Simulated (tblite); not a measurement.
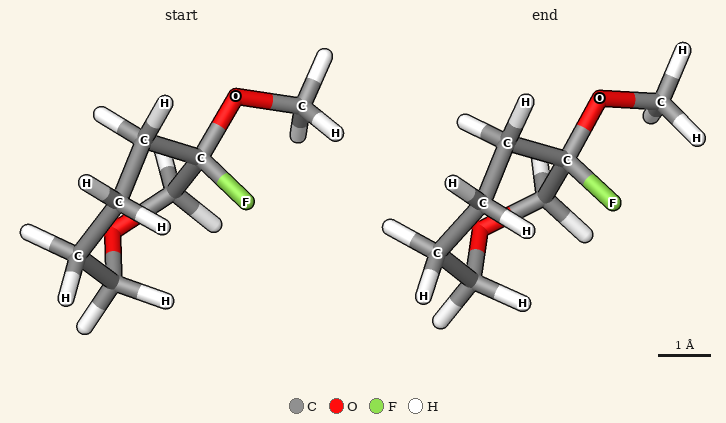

The structure of C7H13FO2 before (left) and after (right) a relaxation, at one scale.

The picture is a stick view, seen from a free direction.

Level of theory: GFN2-xTB geometry optimisation, gas phase (tblite 0.8.0). 

### Summarise the run.

The atom that moves furthest after the best rigid fit is an H atom (0.46 Å). By element the largest moves are H 0.46 Å, C 0.20 Å, F 0.15 Å, O 0.12 Å. Some distances before and after: C–F 1.372 → 1.405 Å, C–O 1.417 → 1.385 Å, C–H 1.106 → 1.092 Å, C–H 1.085 → 1.091 Å. Among the angles between lasting bonds that change: H–C–H 105.3° → 109.3°, O–C–H 108.5° → 105.3°, H–C–H 105.8° → 108.5°. After 76 geometry steps the energy has fallen by 14.6 kJ/mol. The run took 0.55 s on 1 thread of Arm Neoverse V2, on a shared host.
